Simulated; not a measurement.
Single-point calculation, with input and output: ZnH2

- system: ZnH2 (P6/mmm, 3 atoms in the cell)
- method: DFT PBE, scalar-relativistic, plane waves, PAW, no spin polarisation

The structure was built on a prototype by a generator; it need not be a known phase. It belongs to a series of runs on one base structure; here: AlB2 type (P6/mmm, No. 191).

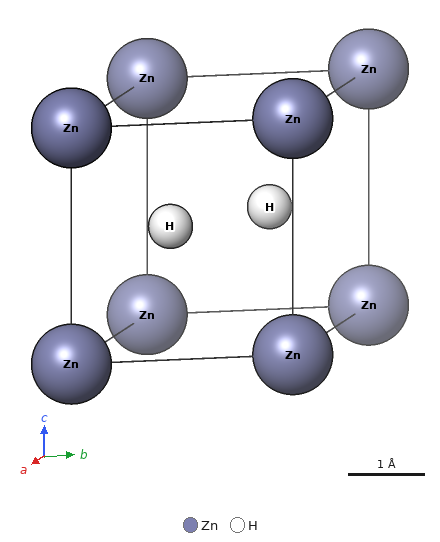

Figure 1. The input geometry (ball-and-stick view of the cell of the calculation, seen slightly off an axis).

The input:
```yaml
crystal:
  lattice:
    - [2.9732835583, 0.0, 0.0]
    - [-1.4866417792, 2.5749390942, 0.0]
    - [0.0, 0.0, 3.2103560015]
  atoms:
    - { symbol: Zn, position: [0.0, 0.0, 0.0] }
    - { symbol: H, position: [0.3333333333, 0.6666666667, 0.5] }
    - { symbol: H, position: [0.6666666667, 0.3333333333, 0.5] }
basis:
  ecutwfc: 420
kpoints:
  mp_grid: { grid: [6, 6, 6] }
hamiltonian:
  xc: pbe
scf:
  occupations: { method: gaussian, width: 0.1 }
  lower_state_search: "off"
output:
  forces: true
  stress: true
  eigenvalues: true
```

Machine: 1 thread of Intel Xeon @ 2.50GHz (Skylake/Cascade Lake), 192 GiB of memory available, shared host.

Run as:
```bash
dft run input.yaml --threads 1 --pin off --max-ram 2560MiB --backend cpu --events-out ev --progress --plain --runs-dir out
```

The program's output:
```
Engine: dft, x86_64-unknown-linux-gnu
Pseudopotentials: kind: paw
Pseudopotential: Zn, paw, valence charge 12, recommended cutoff 420 eV (normal), Zn.paw
Pseudopotential: H, paw, valence charge 1, recommended cutoff 420 eV (normal), H.paw
Functional definition: PBE
  parameter kappa = 0.804
  parameter beta = 0.06672455060314922
  exchange = pbe_x(kappa = kappa, mu = beta*pi^2/3)
  correlation = pbe_c(beta = beta)
Crystal: 3 atoms, lattice volume = 24.579 Å³
Basis set: ecut = 420 eV, 455 PW (Γ), exchange–correlation on 40×40×48 points (8 copies of the dense FFT grid, shifted against one another)
Bands: 11, of which v1, the nominal top of the filled ones, is band 7 counted from 1 (6 counted from 0)
Symmetry: 24 space group operations
Space group: P6/mmm (ITA 191), of the structure as read, at distance tolerance 2.9e-5 Å
k-points: 28 of 216
Non-local potential: Zn, projectors of the file, l = 0: 2, l = 1: 2, l = 2: 3, l = 3: 1
Non-local potential: H, projectors of the file, l = 0: 2, l = 1: 1
PAW form: soft (Blöchl's): semilocal exchange-correlation on the pseudo side does not see the compensation charge
PAW one-centre angular grid: Zn, 590 points (default); XC on 64 Gauss nodes
PAW one-centre angular grid: H, 110 points (default); XC on 64 Gauss nodes
Initial density: superposition of atomic densities (neutral atoms: chi_scale 0, normalization atom), corrected by the library's trained network
Initial wavefunctions: pseudopotential atomic-orbital guess
Functional: x = pbe(κ = 0.804, μ = 0.2195149727645171), c = pbe(β = 0.06672455060314922)
SCF iter   1: F=—  HF=-3348.322128 eV  |F-HF|=—  |Δ(HF+E_count)|=         —  Δρ=4.01e-3  dr2=1.88e-3  ethr=1.77e-3  ⟨swp⟩=5.0  Hψ=1785  notcnv=0
preconditioner: auto → none  [metal: Δε(μ)=0.006 eV  Ē_g=12.533 eV  σ=0.100 eV  W_gap=0.04  n_scr=8 (ndim 8)  ℏωp=28.0 eV  f_vac=0.000  D(μ)=1.28/eV (n_scr^D=8)  sad-step TF]
SCF iter   2: F=—  HF=-3348.322912 eV  |F-HF|=—  |Δ(HF+E_count)|=   7.84e-4  Δρ=1.85e-3  dr2=5.76e-4  ethr=1.34e-5  ⟨swp⟩=2.4  Hψ=703  notcnv=0
SCF iter   3: F=—  HF=-3348.323145 eV  |F-HF|=—  |Δ(HF+E_count)|=   2.33e-4  Δρ=1.61e-3  dr2=3.51e-4  ethr=4.11e-6  ⟨swp⟩=2.0  Hψ=485  notcnv=0  defer=1
SCF iter   4: F=—  HF=-3348.322997 eV  |F-HF|=—  |Δ(HF+E_count)|=   1.47e-4  Δρ=1.74e-4  dr2=6.48e-6  ethr=2.51e-6  ⟨swp⟩=2.0  Hψ=479  notcnv=0
SCF iter   5: F=—  HF=-3348.322996 eV  |F-HF|=—  |Δ(HF+E_count)|=   1.75e-6  Δρ=7.24e-5  dr2=6.16e-7  ethr=4.63e-8  ⟨swp⟩=2.1  Hψ=454  notcnv=0
SCF iter   6: F=-3348.322997 eV  HF=-3348.322997 eV  |F-HF|=5.27e-9  |Δ(HF+E_count)|=   1.40e-6  Δρ=8.63e-6  dr2=1.23e-8  ethr=7.14e-10  ⟨swp⟩=5.7  Hψ=1477  notcnv=0
SCF 1 converged in 6 iterations: F = -3348.322997 eV  dr2 = 1.23e-8
  greatest PAW one-centre occupation: 0.984 electrons in one spin orbital (limit 2), on the Zn atom at site 0 (counted from 0), in its partial waves of l = 2
```

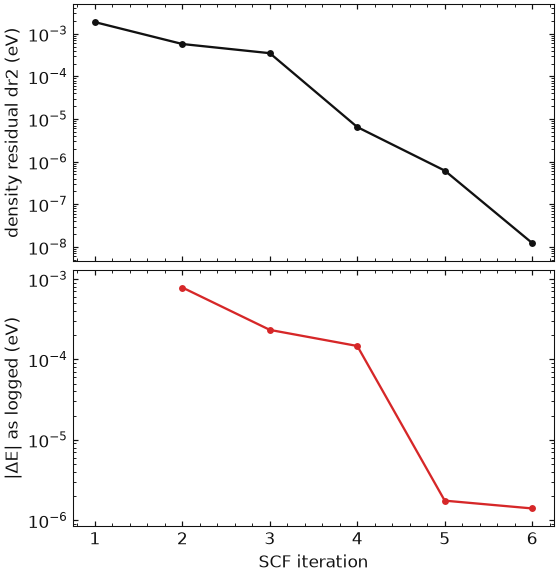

Figure 2. Convergence of the self-consistent field: density residual dr2 and size of the energy change against the SCF iteration. The residual falls at every step.

```
SCF converged after 6 iterations
Free energy (F): -3348.322997 eV
Harris-Foulkes:  -3348.322997 eV  (|F-HF|=5.27e-9)
Internal energy: -3348.316547 eV  (E = F + TS)
E sigma→0 (E₀):  -3348.319772 eV
Entropy (-TS):   -0.006450 eV (-2.150 meV/atom)
Fermi energy:    7.315009 eV
--- Per-component energies (eV) ---
  E_band       = 10.630195
  E_kinetic    = 153.462742
  E_local      = -1751.639555  (includes V_loc(G=0)·N_el)
  E_nonlocal   = 616.933518
  E_hartree    = 731.709097
  E_xc         = -152.934697
  E_vxc        = -72.353021  (∫ρ·V_xc dr)
  E_paw        = -1829.343608  (= ΣΔE_a)
  E_vpaw       = -399.193154  (= ΣTr[D̂ρ^β])
  E_aug_tail   = -0.002195  (compensation charges beyond the density's cutoff)
  E_ewald      = -1116.501849
  E_smearing   = -0.006450  (= −TS)
  E_closure    = -0.000000  (closes the sum)
  Σ components = -3348.322997   (vs F -3348.322997, Δ=0.00e0)
--- Forces (eV/Å), atoms counted from 1 ---
  atom   1  Zn     0.00000000    -0.00000000     0.00000000
  atom   2  H      0.00000000     0.00000000    -0.00000000
  atom   3  H     -0.00000000    -0.00000000     0.00000000
  max |Σ_I F_I| component: 5.78e-19 eV/Å
--- Stress (GPa, compression-positive) ---
       -7.527631      -0.000000      -0.000000
       -0.000000      -7.527631       0.000000
       -0.000000       0.000000      -7.554612
  P = ⅓ Tr σ = -7.5366 GPa (-75.366 kbar)
--- Band table (eV; the first three rows and the last of 28) ---
  k-point 0: bands = ["-4.0848", "-0.3219", "-0.0364", "-0.0364", "0.2850", "0.2850", "10.1272", "11.8369", "12.4507", "19.4722", "19.4722"]
  k-point 1: bands = ["-3.7094", "-0.2987", "-0.0301", "-0.0301", "0.2619", "0.2619", "6.7609", "12.5961", "15.5430", "19.9356", "19.9356"]
  k-point 2: bands = ["-2.6620", "-0.2996", "-0.0175", "-0.0175", "0.2165", "0.2165", "3.5023", "12.9174", "18.6619", "21.2207", "21.2207"]
  k-point 27: bands = ["-0.4339", "-0.4339", "0.0426", "0.0426", "0.3492", "5.2075", "5.2075", "8.9649", "9.2411", "9.2411", "9.3995"]
```

Key numbers:

- outcome: converged
- space group (tolerance 0.01 Å): P6/mmm (191)
- electrons treated: 14
- free energy: −3348.3230 eV
- Fermi energy: 7.315 eV
- gap on the k-point mesh: none (metallic)
- pressure: −7.54 GPa
- largest force (length of the vector): under 0.001 eV/Å
- wall time: 1.1 s
- peak memory: 0.32 GiB

Notes:

The cell is under a tension of 7.5 GPa at this level, so it is not at its equilibrium volume.
